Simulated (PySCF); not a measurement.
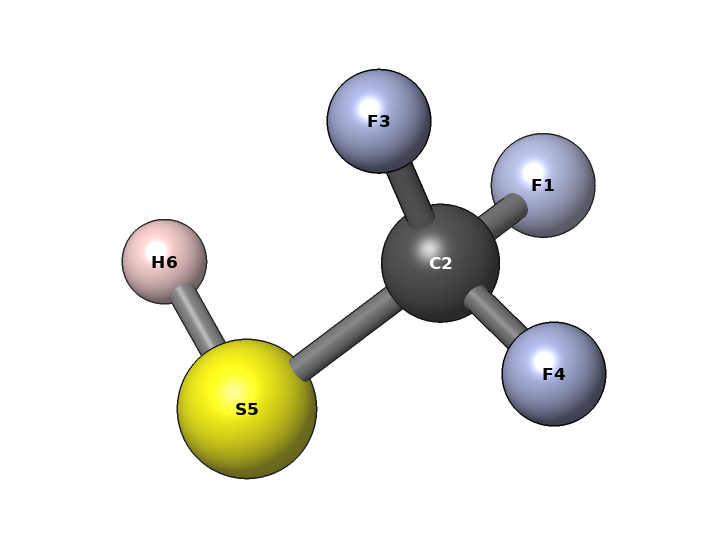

The geometry was computed by an optimisation with PBE0-D3(BJ)/def2-SVP. No frequency run is at hand to confirm it as a minimum. Properties computed with B3LYP/pcJ-1 indirect spin-spin coupling, non-relativistic, gas phase (PySCF 2.14.0). Isotopes: 13C, 19F, 1H, 33S.

Give the spin–spin coupling constants of these pairs, with the number of bonds between them: C2/S5, S5/H6, F1/F4, C2/H6, F3/S5.

```
  pair  bonds apart  J (Hz)
C2, S5            1   −19.9
S5, H6            1    25.3
F1, F4            2    38.9
C2, H6            2    −2.7
F3, S5            2    −6.6
```

Density functionals are unreliable for couplings to fluorine, so those rows may be far off.

The B3LYP/pcJ-1 indirect spin-spin coupling run behind this (6 atoms in its input) took 20 s of wall time on one thread (processor not recorded).
